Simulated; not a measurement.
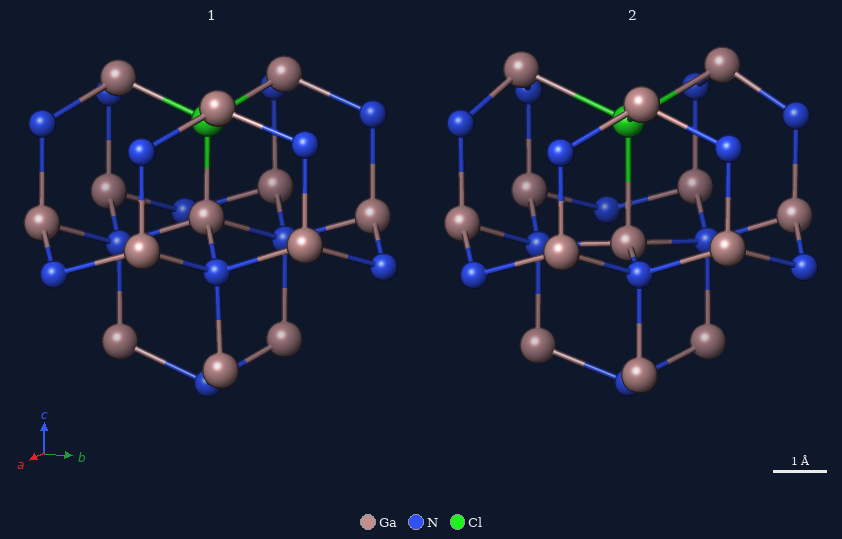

Two geometries of a defect cell of composition Ga₉₆N₉₅Cl, drawn at one scale. One is the start of a relaxation, the other its converged end. Style: ball-and-stick. Shown: the atoms within 4.2 Å of the atom that moves most (axes of the cell of the calculation (origin shifted)), slightly off an axis.

These are results of an electronic-structure code, DFT, PBEsol, PAW, plane waves, not measurements. (plane-wave cutoff 420 eV; k-point mesh 1 × 1 × 1; mesh shifted by (0.25, 0.25, 0.25); no spin polarisation; atoms relaxed in a fixed cell; force threshold 0.03 eV/Å; at most 80 steps)

Q: Which one is relaxed?

A: Structure 2 is the relaxed one. Over 5 geometry steps the energy falls by 8.718 eV per cell of the calculation. Largest force component: 11 eV/Å at the start, 0.025 eV/Å at the end. The atom that moves furthest is a Ga atom (0.51 Å along −c). Largest moves by element: Ga 0.51 Å, N 0.10 Å, Cl 0.03 Å. The cell doesn't change. Among the contacts that change: Cl–Ga 1.904 → 2.399 Å, Cl–Ga 1.939 → 2.376 Å, Cl–Ga 1.979 → 2.376 Å, Ga–N 1.969 → 1.891 Å. Among the angles between lasting bonds that change: N–Ga–Cl 110.7° → 96.1°, Ga–N–Ga 110.4° → 96.6°, Ga–N–Ga 109.7° → 96.5°. The run took 13 s on 1 × NVIDIA GB200 with 8 threads of Arm Neoverse-V2, peak memory 2.8 GiB.
